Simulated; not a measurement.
Nudged elastic band of GeH$_{3}$SClO$_{2}$

GeH$_{3}$SClO$_{2}$, computed with RKS BHLYP/def2-SVP.

It belongs to a series of runs on one base structure; here: band between the two ends. Figures and captions count atoms from 1; the log counts them from 0 in places.

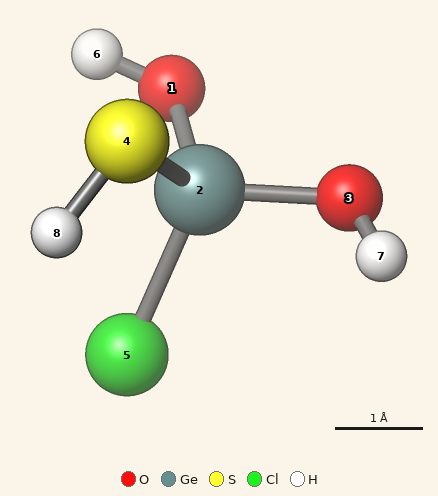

*The starting structure (ball-and-stick view, seen at a tilt; atoms are numbered from 1 in the order of the input). Sticks mark near contacts.*

Bond lengths as drawn: Cl–Ge 2.16 Å, Ge–O 1.74 Å, Ge–S 2.21 Å, H–O 0.95 Å and H–S 1.34 Å.

**Input**
```yaml
crystal:
  periodic: [false, false, false]
  atoms:
    - { symbol: O, position_ang: [-0.500014, 1.446577, 1.035044] }
    - { symbol: Ge, position_ang: [0.14491, 0.178467, 0.035513] }
    - { symbol: O, position_ang: [1.799114, 0.081423, 0.562061] }
    - { symbol: S, position_ang: [-0.963054, -1.723407, 0.242444] }
    - { symbol: Cl, position_ang: [0.066025, 0.733533, -2.046248] }
    - { symbol: H, position_ang: [-1.452693, 1.459296, 1.099875] }
    - { symbol: H, position_ang: [2.352149, -0.509668, 0.055442] }
    - { symbol: H, position_ang: [-1.354436, -1.723222, -1.040031] }
basis:
  gaussian: { orbitals: def2-SVP }
hamiltonian:
  xc: { name: BHLYP }
neb:
  order_check: false
  images: 5
  f_tol: 0.05
  max_iterations: 60
  initial_path: idpp
  final_atoms:
    - { symbol: O, position_ang: [-0.97286058, 1.19588479, 0.96900534] }
    - { symbol: Ge, position_ang: [-0.04859239, 0.0843956, 0.00218221] }
    - { symbol: O, position_ang: [1.5745316, 0.19402749, 0.64080576] }
    - { symbol: S, position_ang: [-0.91000992, -1.93324355, 0.10415563] }
    - { symbol: Cl, position_ang: [-0.03311574, 0.70764497, -2.06106653] }
    - { symbol: H, position_ang: [-0.47109381, 1.95205451, 1.27191528] }
    - { symbol: H, position_ang: [2.23409733, -0.33903277, 0.20113646] }
    - { symbol: H, position_ang: [-1.28095549, -1.91873204, -1.18403413] }
```

Run as:
```bash
dft run input.yaml --threads 2 --pin off --max-ram 3072MiB --backend cpu --events-out ev --progress --plain --runs-dir out
```

**Log**
```
Engine: dft, aarch64-unknown-linux-gnu
Functional definition: BHLYP
  parameter a = 0.5
  exchange = (1 - a)*b88_x + a*exact_x
  correlation = lyp_c
1117 factors; integrals over basis functions are off by at most 2.9e-4 eV
mean field evaluation 1: about -83995.6872 eV, gradient 6.0e1 eV
mean field evaluation 2: about -83991.4295 eV, gradient 7.8e1 eV
mean field evaluation 4: about -84002.0796 eV, gradient 1.4e0 eV
mean field evaluation 8: about -84002.1215 eV, gradient 3.2e-2 eV
mean field evaluation 16: about -84002.1215 eV, gradient 3.6e-5 eV
mean field -84002.12150242 eV, -3087.0210265309 hartree, gradient 3.6e-5 eV, S^2 0.000000; 0 other end points of the search recorded, 0 dependent functions left out
the calculation of the forces begins
reference -84002.12165412 eV, -3087.0210321059 hartree; 42, 42 occupied and 69, 69 virtual orbitals, 1117 factors
1117 factors; integrals over basis functions are off by at most 3.0e-4 eV
mean field evaluation 32: about -84002.1578 eV, gradient 3.6e-5 eV
mean field -84002.15776123 eV, -3087.0223590176 hartree, gradient 3.6e-5 eV, S^2 0.000000; 0 other end points of the search recorded, 0 dependent functions left out
[... from here on the field's lines of each further geometry are left out, up to the last ...]
NEB iter   1: max|band force component| = 1.405e0 eV/Å  barrier→ = 0.4528 eV  barrier← = 0.4890 eV  Δτ_max = 0.1520 Å  (189 SCF iters)
NEB iter   2: max|band force component| = 8.468e-1 eV/Å  barrier→ = 0.3667 eV  barrier← = 0.4030 eV  Δτ_max = 0.1917 Å  (156 SCF iters)
NEB iter   3: max|band force component| = 7.073e-1 eV/Å  barrier→ = 0.3411 eV  barrier← = 0.3773 eV  Δτ_max = 0.1315 Å  (156 SCF iters)
NEB iter   4: max|band force component| = 7.684e-1 eV/Å  barrier→ = 0.3179 eV  barrier← = 0.3542 eV  Δτ_max = 0.0671 Å  (158 SCF iters)
NEB iter   5: max|band force component| = 6.919e-1 eV/Å  barrier→ = 0.2712 eV  barrier← = 0.3074 eV  Δτ_max = 0.0673 Å  (157 SCF iters)
NEB iter   6: max|band force component| = 6.239e-1 eV/Å  barrier→ = 0.1942 eV  barrier← = 0.2305 eV  Δτ_max = 0.0669 Å  (156 SCF iters)
NEB iter   7: max|band force component| = 5.168e-1 eV/Å  barrier→ = 0.1350 eV  barrier← = 0.1712 eV  Δτ_max = 0.1365 Å  (156 SCF iters)
NEB iter   8: max|band force component| = 2.189e-1 eV/Å  barrier→ = 0.0489 eV  barrier← = 0.0852 eV  CI = image 3  Δτ_max = 0.1993 Å  (159 SCF iters)
NEB iter   9: max|band force component| = 8.562e-1 eV/Å  barrier→ = 0.1835 eV  barrier← = 0.2197 eV  CI = image 2  Δτ_max = 0.1016 Å  (163 SCF iters)
NEB iter  10: max|band force component| = 3.971e-1 eV/Å  barrier→ = 0.0483 eV  barrier← = 0.0845 eV  CI = image 2  Δτ_max = 0.1958 Å  (155 SCF iters)
NEB iter  11: max|band force component| = 3.371e-1 eV/Å  barrier→ = 0.0482 eV  barrier← = 0.0845 eV  CI = image 2  Δτ_max = 0.1001 Å  (155 SCF iters)
NEB iter  12: max|band force component| = 1.111e-1 eV/Å  barrier→ = 0.0144 eV  barrier← = 0.0506 eV  CI = image 2  Δτ_max = 0.0510 Å  (162 SCF iters)
NEB iter  13: max|band force component| = 1.105e-1 eV/Å  barrier→ = 0.0134 eV  barrier← = 0.0497 eV  CI = image 2  Δτ_max = 0.0873 Å  (161 SCF iters)
NEB iter  14: max|band force component| = 1.391e-1 eV/Å  barrier→ = 0.0157 eV  barrier← = 0.0520 eV  CI = image 2  Δτ_max = 0.0340 Å  (158 SCF iters)
NEB iter  15: max|band force component| = 1.208e-1 eV/Å  barrier→ = 0.0139 eV  barrier← = 0.0501 eV  CI = image 2  Δτ_max = 0.0444 Å  (150 SCF iters)
NEB iter  16: max|band force component| = 3.305e-2 eV/Å  barrier→ = 0.0133 eV  barrier← = 0.0496 eV  CI = image 2  Δτ_max = 0.0628 Å  (155 SCF iters)
NEB iter  17: max|band force component| = 4.938e-2 eV/Å  barrier→ = 0.0119 eV  barrier← = 0.0481 eV  CI = image 2  Δτ_max = 0.0632 Å  (32 SCF iters)
NEB iter  18: max|band force component| = 4.413e-2 eV/Å  barrier→ = 0.0114 eV  barrier← = 0.0477 eV  CI = image 2  Δτ_max = 0.0315 Å  (32 SCF iters)
the calculation of the forces begins
reference -84002.15385627 eV, -3087.0222155130 hartree; 42, 42 occupied and 69, 69 virtual orbitals, 1117 factors
1117 factors; integrals over basis functions are off by at most 2.8e-4 eV
mean field evaluation 736: about -84002.1107 eV, gradient 1.2e-1 eV
mean field -84002.11076886 eV, -3087.0206320798 hartree, gradient 9.5e-6 eV, S^2 0.000000; 1 other end points of the search recorded, 0 dependent functions left out
the calculation of the forces begins
reference -84002.11092024 eV, -3087.0206376429 hartree; 42, 42 occupied and 69, 69 virtual orbitals, 1117 factors
NEB iter  19: max|band force component| = 4.758e-2 eV/Å  barrier→ = 0.0107 eV  barrier← = 0.0470 eV  CI = image 2  Δτ_max = 0.0000 Å  (170 SCF iters)
```

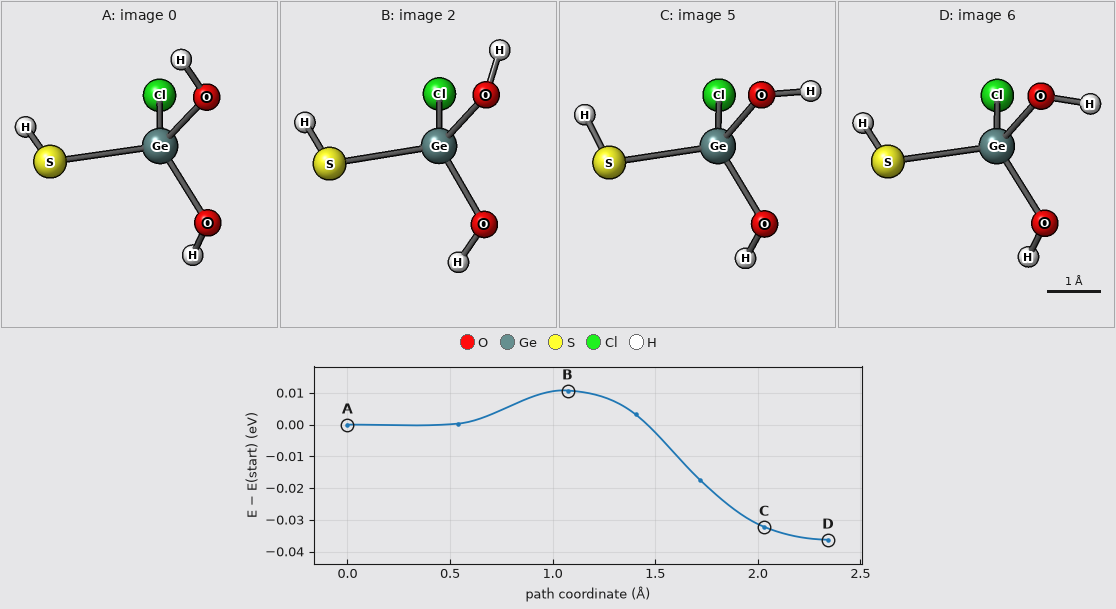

*Images of the last band (counted from 0; ball-and-stick, seen at a tilt) above the energy along the path; the line is a cubic interpolation that uses the forces.*

The highest image is number 2, 0.011 eV above the start and 0.047 eV above the end (the climbing image); the end lies 0.036 eV below the start. The path is 2.34 Å long. The band converged in 19 iterations.

```
Total energy: -84002.11092024 eV, -3087.0206376429 hartree
Atom 0 at    -0.781628     1.156602     1.184308 Å, force    -0.008158     0.006947     0.030191 eV/Å
Atom 1 at     0.082135     0.126276     0.081480 Å, force    -0.001262     0.011419     0.007108 eV/Å
Atom 2 at     1.751025     0.275484     0.556160 Å, force    -0.014577    -0.018694    -0.025166 eV/Å
Atom 3 at    -0.551862    -1.986450     0.126603 Å, force     0.010417     0.003695    -0.008927 eV/Å
Atom 4 at    -0.238501     0.880679    -1.915162 Å, force     0.000578     0.003021    -0.001527 eV/Å
Atom 5 at    -1.350467     1.806866     0.777309 Å, force     0.003912    -0.004962    -0.020319 eV/Å
Atom 6 at     2.321411    -0.408080     0.209131 Å, force     0.014541     0.002716     0.014412 eV/Å
Atom 7 at    -1.140113    -1.908377    -1.075729 Å, force    -0.005451    -0.004142     0.004228 eV/Å
Dipole moment:    -0.107651    -0.172018    -0.315995 e Å
this run last wrote the band of iteration 19 to [file]; this run last wrote the band within `neb.f_tol` of iteration 18 to [file]
```

**The last band as extended XYZ (Å, eV, eV/Å)**
```
8
Properties=species:S:1:pos:R:3:forces:R:3 image=0 energy=-84002.12150
O    -0.5000    1.4466    1.0350    0.0042  -0.0009   0.0010
Ge    0.1449    0.1785    0.0355    0.0014   0.0017   0.0037
O     1.7991    0.0814    0.5621   -0.0059   0.0032   0.0000
S    -0.9631   -1.7234    0.2424   -0.0019   0.0011  -0.0070
Cl    0.0660    0.7335   -2.0462   -0.0002   0.0001  -0.0013
H    -1.4527    1.4593    1.0999   -0.0042  -0.0002  -0.0010
H     2.3521   -0.5097    0.0554    0.0051  -0.0041  -0.0019
H    -1.3544   -1.7232   -1.0400    0.0016  -0.0010   0.0065
8
Properties=species:S:1:pos:R:3:forces:R:3 image=1 energy=-84002.12123
O    -0.5536    1.3693    1.1400    0.0039  -0.0030  -0.0033
Ge    0.1100    0.1907    0.0473   -0.0050   0.0025  -0.0157
O     1.7975    0.1841    0.4660    0.0033  -0.0003   0.0045
S    -0.8176   -1.8091    0.2187    0.0024   0.0050   0.0076
Cl   -0.1718    0.8466   -1.9879    0.0017  -0.0021   0.0054
H    -1.4502    1.6389    0.9516   -0.0019  -0.0048   0.0035
H     2.2731   -0.6001    0.1995   -0.0059  -0.0006   0.0000
H    -1.0953   -1.8775   -1.0910    0.0015   0.0033  -0.0020
8
Properties=species:S:1:pos:R:3:forces:R:3 image=2 energy=-84002.11077
O    -0.7816    1.1566    1.1843   -0.0082   0.0069   0.0302
Ge    0.0821    0.1263    0.0815   -0.0013   0.0114   0.0071
O     1.7510    0.2755    0.5562   -0.0146  -0.0187  -0.0252
S    -0.5519   -1.9865    0.1266    0.0104   0.0037  -0.0089
Cl   -0.2385    0.8807   -1.9152    0.0006   0.0030  -0.0015
H    -1.3505    1.8069    0.7773    0.0039  -0.0050  -0.0203
H     2.3214   -0.4081    0.2091    0.0145   0.0027   0.0144
H    -1.1401   -1.9084   -1.0757   -0.0055  -0.0041   0.0042
8
Properties=species:S:1:pos:R:3:forces:R:3 image=3 energy=-84002.11830
O    -0.9954    1.0068    1.1477   -0.0457  -0.0070   0.0164
Ge    0.0295    0.1090    0.0677    0.0178  -0.0058   0.0062
O     1.6716    0.3937    0.5831   -0.0129  -0.0011  -0.0016
S    -0.4321   -2.0421    0.0964    0.0108  -0.0207  -0.0184
Cl   -0.2660    0.8755   -1.9267    0.0063  -0.0048   0.0007
H    -1.2638    1.8701    0.8392    0.0398   0.0209  -0.0076
H     2.3015   -0.2560    0.2754    0.0032   0.0233  -0.0024
H    -0.9532   -2.0141   -1.1387   -0.0194  -0.0047   0.0067
8
Properties=species:S:1:pos:R:3:forces:R:3 image=4 energy=-84002.13887
O    -1.1640    0.8909    1.0488   -0.0486  -0.0218   0.0156
Ge    0.0020    0.0838    0.0433    0.0029  -0.0023  -0.0216
O     1.5817    0.4984    0.6587   -0.0038   0.0156   0.0207
S    -0.3161   -2.0892    0.0595    0.0035  -0.0047  -0.0032
Cl   -0.2039    0.8251   -1.9715    0.0134  -0.0092  -0.0075
H    -1.2156    1.8395    0.9447    0.0529   0.0093   0.0038
H     2.3030   -0.0226    0.3103   -0.0054   0.0178  -0.0105
H    -0.8951   -2.0829   -1.1498   -0.0149  -0.0046   0.0027
8
Properties=species:S:1:pos:R:3:forces:R:3 image=5 energy=-84002.15370
O    -1.2757    0.8309    0.9534   -0.0093  -0.0044  -0.0066
Ge   -0.0269    0.0638    0.0169   -0.0034   0.0039  -0.0010
O     1.4866    0.5836    0.7167   -0.0060   0.0027   0.0036
S    -0.2605   -2.1182    0.0528   -0.0031  -0.0010   0.0005
Cl   -0.1354    0.7493   -2.0247    0.0076  -0.0073  -0.0024
H    -1.1603    1.7717    1.0804    0.0198  -0.0017   0.0116
H     2.2726    0.2135    0.3190   -0.0022   0.0118  -0.0031
H    -0.8085   -2.1517   -1.1705   -0.0033  -0.0040  -0.0026
8
Properties=species:S:1:pos:R:3:forces:R:3 image=6 energy=-84002.15776
O    -1.1128    1.0839    0.9493    0.0016   0.0010   0.0002
Ge   -0.0586    0.0771    0.0008   -0.0049  -0.0037  -0.0014
O     1.5346    0.3728    0.6555    0.0022   0.0022   0.0005
S    -0.6889   -2.0239    0.1095    0.0000  -0.0014   0.0016
Cl   -0.0900    0.6846   -2.0669    0.0016   0.0018  -0.0017
H    -0.7026    1.8937    1.2515   -0.0007   0.0008   0.0015
H     2.2548   -0.0856    0.2270    0.0004  -0.0004  -0.0002
H    -1.0445   -2.0596   -1.1826   -0.0001  -0.0003  -0.0005
```

**Key numbers**

| quantity | value |
| --- | --- |
| outcome | converged |
| highest image above the start | 0.011 eV |
| highest image above the end | 0.047 eV |
| hardware | 2 threads of Arm Neoverse V2, 24 GiB of memory available, shared host |
| wall time | 4.1 min (CPU time 8.1 min) |
| peak memory | 0.28 GiB |

Whether the highest image is a saddle point, and of what order, was not checked.
